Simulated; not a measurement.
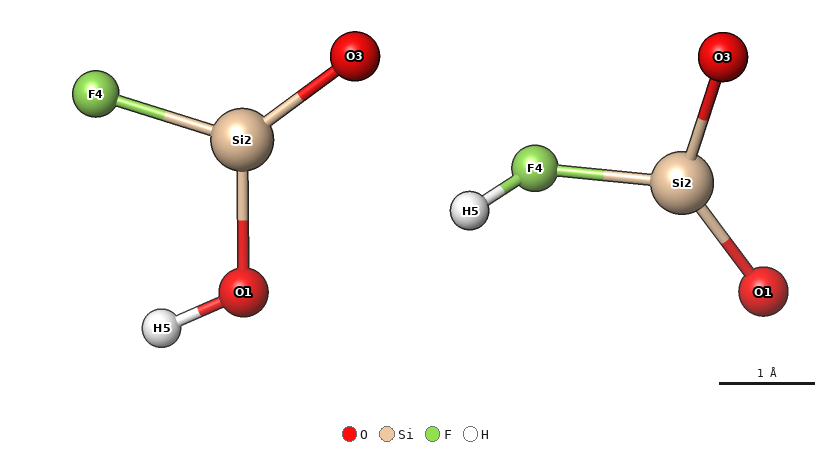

Two geometries of SiHO2F, drawn at one scale. One is the start of a relaxation, the other its converged end. The picture is a ball-and-stick view, seen at a tilt.

All numbers below come from an electronic-structure code, RKS PBE-D4/def2-SVP. Settings: force threshold 0.03 eV/Å; at most 250 steps.

Which geometry has the lower energy?

Answer. The left one is the relaxed one. H5 moves most after the best rigid fit: 1.78 Å. By element the largest moves are H 1.78 Å, O 1.15 Å, F 0.85 Å, Si 0.57 Å. Some distances before and after: O1–H5 3.280 → 0.976 Å, F4–H5 0.910 → 2.598 Å, O1–Si2 1.506 → 1.646 Å, Si2–O3 1.608 → 1.536 Å. New bonds form, among them: O1–H5 (3.28 → 0.98 Å). Bonds break, among them: F4–H5 (0.91 → 2.60 Å). Bond angles that change, for instance: O3–Si2–F4 104.2° → 126.4°, O1–Si2–F4 126.7° → 105.9°. The energy falls by 5.050 eV in 23 accepted moves (25 points after the start). Largest force component: 11 eV/Å at the start, 0.013 eV/Å at the end. The line search rejected the trial steps at points 5, 19 of the run, counted from 0. Cost: 24 s on 2 threads of Intel Xeon Platinum 8259CL @ 2.50GHz, with other jobs on the host.
